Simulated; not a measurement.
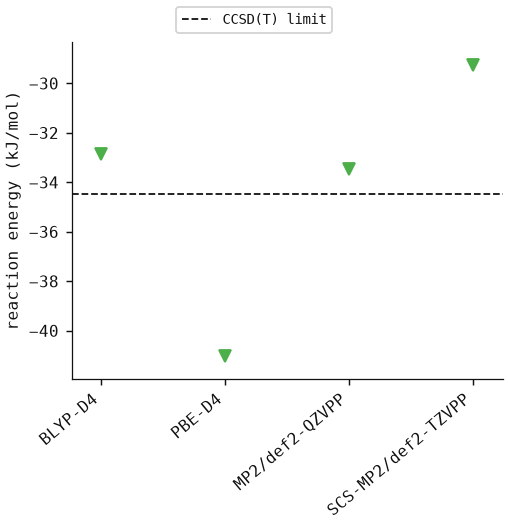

Electronic reaction energy of AlSiH₄OF (O[SiH](F)[AlH2]) + CH₇ClOSi₂ (O[SiH2][SiH2]CCl) → CH₅AlClFOSi (O[Si](F)([AlH2])CCl) + Si₂H₆O (O[SiH2][SiH3]) (SMILES in brackets) at several levels (functionals in def2-TZVPP unless a basis is named), isolated molecules at PBE0-D4 triple-zeta geometries, minima by their frequencies, no zero-point or thermal terms. The line is frozen-core CCSD(T) at the basis limit (MP2 extrapolated from triple and quadruple zeta, plus CCSD(T) less MP2 in a smaller set). The distance of MP2/def2-QZVPP and SCS-MP2/def2-TZVPP to the limit includes basis error.

**What do zero-point energy and temperature add?**

Zero-point change −1.2 kJ/mol; at 298.15 K and 1 bar the CCSD(T) limit plus thermal terms gives an enthalpy of reaction of −36.2 and a free energy of −29.5 kJ/mol (harmonic PBE0-D4 modes, ideal gas).

**Give the values.**

```
             level  kJ/mol  less CCSD(T) limit
           BLYP-D4   −32.9                 1.6
            PBE-D4   −41.0                −6.5
    MP2/def2-QZVPP   −33.5                 1.0
SCS-MP2/def2-TZVPP   −29.3                 5.2
     CCSD(T) limit   −34.5                 0.0
```

Known limits of this run: one conformer of each flexible molecule.
